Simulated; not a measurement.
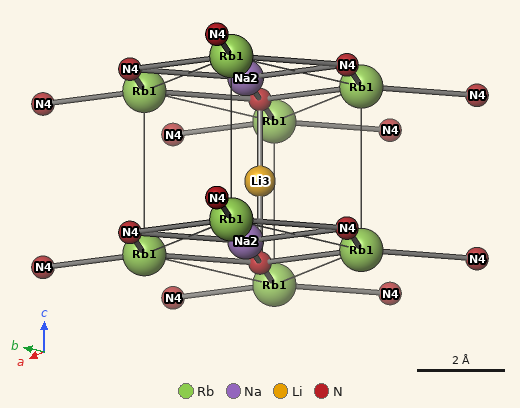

This is the input geometry for a relaxation of solid RbNaLiN (a generated structure, set up in P-6m2). A ball-and-stick model of the cell of the calculation, seen from a free direction.

Case: relaxed at 5 GPa.

These are results of DFT PBEsol, scalar-relativistic, plane waves, PAW, not measurements.

The input:
```yaml
crystal:
  lattice:
    - [5.0600223426, 0.0, 0.0]
    - [-2.5300111713, 4.3821078924, 0.0]
    - [0.0, 0.0, 3.8423328938]
  atoms:
    - { symbol: Rb, position: [0.0, 0.0, 0.0] }
    - { symbol: Na, position: [0.3333333333, 0.6666666667, 0.0] }
    - { symbol: Li, position: [0.6666666667, 0.3333333333, 0.5] }
    - { symbol: "N", position: [0.6666666667, 0.3333333333, 0.0] }
basis:
  ecutwfc: 420
kpoints:
  mp_grid: { grid: [12, 12, 12] }
hamiltonian:
  xc: pbesol
scf:
  occupations: { method: fermi_dirac, width: 0.15 }
output:
  forces: true
  stress: true
  eigenvalues: true
relax:
  adjacent_minimum: "off"
  f_tol: 0.001
  max_steps: 60
  cell: { stress_tol: 0.02, p_target: 5.0 }
```

**What does the optimiser find from here?**

The atoms keep their places relative to the cell (all moves are under 0.005 Å). The volume changes by −13.5 %, with a = b 5.060 → 4.811 Å (−4.9 %), c 3.842 → 3.675 Å (−4.3 %). Some distances before and after: Rb1–Li3 3.496 → 3.331 Å, Rb1–Na2 2.921 → 2.778 Å, Rb1–N4 2.921 → 2.778 Å, Na2–N4 2.921 → 2.778 Å. The space group stays P-6m2 (No. 187). The energy rises by 39.6 meV per atom in 5 accepted moves (7 points after the start). With the target pressure of 5 GPa, the enthalpy E + pV changes by −50.3 meV per atom. All forces vanish by symmetry, so only the cell relaxes. Pressure: 0.00 GPa at the start and 5.01 GPa at the end. At 2 points the geometry stayed and the basis and grid were re-selected for the new cell (energy shift of 1.1 meV per atom at most each time). The run took about 4 core-minutes on a shared host.

Step by step:

```csv
step,"E − E(0), meV/atom","pressure, GPa","volume, Å³/atom",note
0,0.00,0.00,21.300,
1,29.12,4.15,18.820,
2,37.13,4.99,18.468,
3,36.84,4.98,18.472,
4,37.07,5.00,18.465,
5,38.20,4.90,18.465,"same geometry, new basis"
6,39.54,5.01,18.420,
7,39.57,5.01,18.420,"same geometry, new basis"
```

Final geometry:

```
Rb Na Li N
1.0
     4.81123    0.00000    0.00000
    -2.40561    4.16665    0.00000
     0.00000    0.00000    3.67548
Rb Na Li N
1 1 1 1
Direct
  0.00000 0.00000 0.00000
  0.33333 0.66667 0.00000
  0.66667 0.33333 0.50000
  0.66667 0.33333 0.00000
```

After the run, drawn alike:

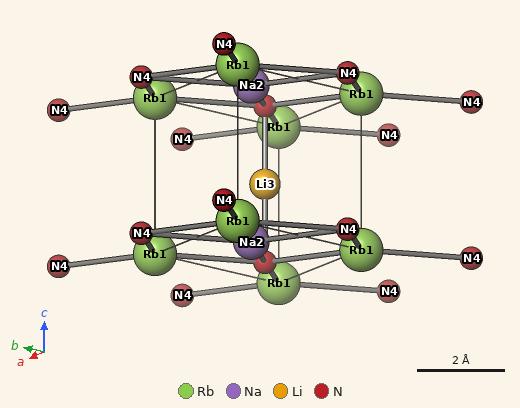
